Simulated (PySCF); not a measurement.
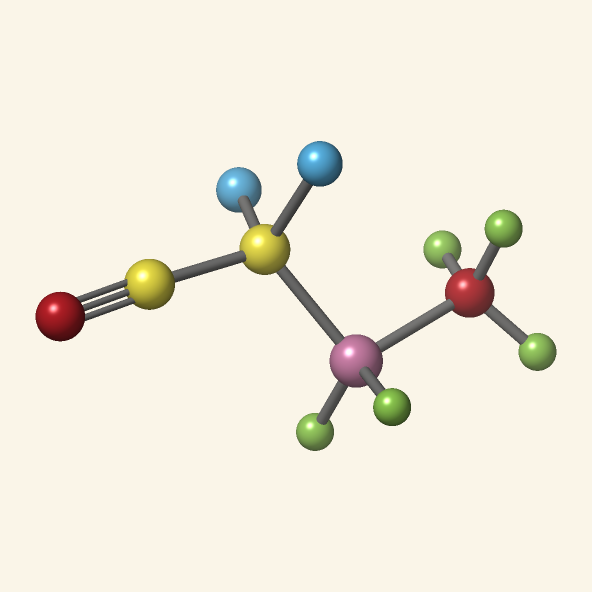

Rendered structure (ball-and-stick style). Multiple sticks mark multiple bonds (one Kekulé form). Colours: nitrogen red, carbon yellow, fluorine blue, boron pink, hydrogen green.

**Give the formula.**

C₂H₅BF₂N₂, 12 atoms: 2 carbon, 5 hydrogen, 1 boron, 2 fluorine and 2 nitrogen.

**Does it have rings?**

It has no ring.

**What is its SMILES?**

N#CC(F)(F)[BH2-][NH3+]

The parts below concern this one geometry. Atoms keep their numbers from picture to picture. Computed geometry: PBE0-D3(BJ)/def2-SVP optimisation. No frequency run is at hand to confirm it as a minimum.

Shape

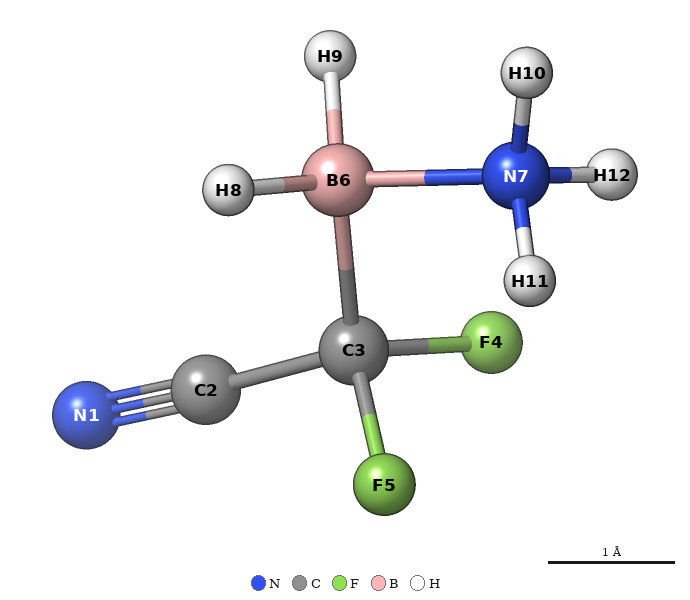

Numbered structure. No frequency run is at hand to confirm it as a minimum.

What are the angles N1–C2–C3, C2–C3–F4, C2–C3–F5, C2–C3–B6, F4–C3–F5, F4–C3–B6, F5–C3–B6, C3–B6–N7, C3–B6–H8, N7–B6–H8, B6–N7–H10, B6–N7–H11, B6–N7–H12?

```
    angle  degrees
 N1–C2–C3    177.2
 C2–C3–F4    108.3
 C2–C3–F5    108.1
 C2–C3–B6    114.6
 F4–C3–F5    104.9
 F4–C3–B6    110.3
 F5–C3–B6    110.2
 C3–B6–N7    101.8
 C3–B6–H8    111.9
 N7–B6–H8    107.7
B6–N7–H10    111.8
B6–N7–H11    110.1
B6–N7–H12    110.0
```

Core levels

No frequency run is at hand to confirm it as a minimum. Level of theory: delta-SCF UKS PBE, pcX-2 on the ionised atom, pcseg-1 elsewhere, spin-free X2C (PySCF 2.14.0).

Give the core-electron binding energies (to vacuum) of N1 1s, C2 1s, C3 1s, F4 1s, B6 1s, N7 1s.

```csv
atom,level,binding energy (eV)
N1,1s,404.4
C2,1s,291.4
C3,1s,294.5
F4,1s,691.8
B6,1s,194.3
N7,1s,407.9
```

NMR shielding

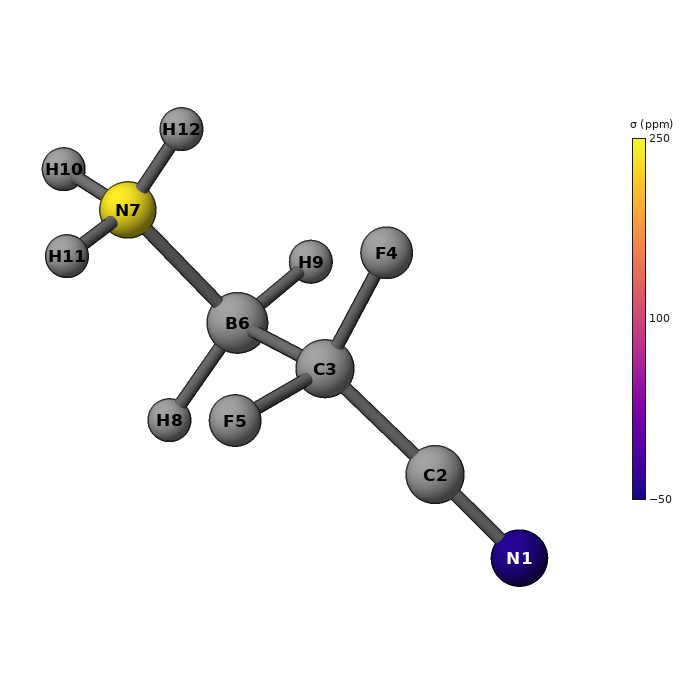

Atoms are coloured by their isotropic NMR shieldings (N only, the others grey). No frequency run is at hand to confirm it as a minimum. Level of theory: GIAO PBE0/cc-pVTZ NMR shielding, non-relativistic, gas phase (PySCF 2.14.0).

List the isotropic NMR shieldings of the N atoms.

| atom | σ (ppm) |
| --- | --- |
| N1 | −39.1 |
| N7 | 235.4 |

Electronic properties

No frequency run is at hand to confirm it as a minimum. Method: PBE0/STO-3G, gas phase (PySCF 2.14.0).

Predict the main results.

- dipole moment: 8.54 D
- HOMO energy (Kohn–Sham orbital): −4.44 eV
- LUMO energy (Kohn–Sham orbital): 4.36 eV
- HOMO–LUMO gap: 8.79 eV

Timing: 4 timed runs behind this (inputs of 12 atoms) took 2.2 to 33 s of wall time each, on one thread of Intel Xeon 6975P-C. Among them: PBE0/STO-3G NMR shielding, 2.2 s; PBE0/cc-pVTZ NMR shielding, 26 s; PBE0-D3(BJ)/def2-SVP geometry optimisation, 33 s. This isn't a like-for-like benchmark. The hosts were shared with other jobs, which can slow a run.
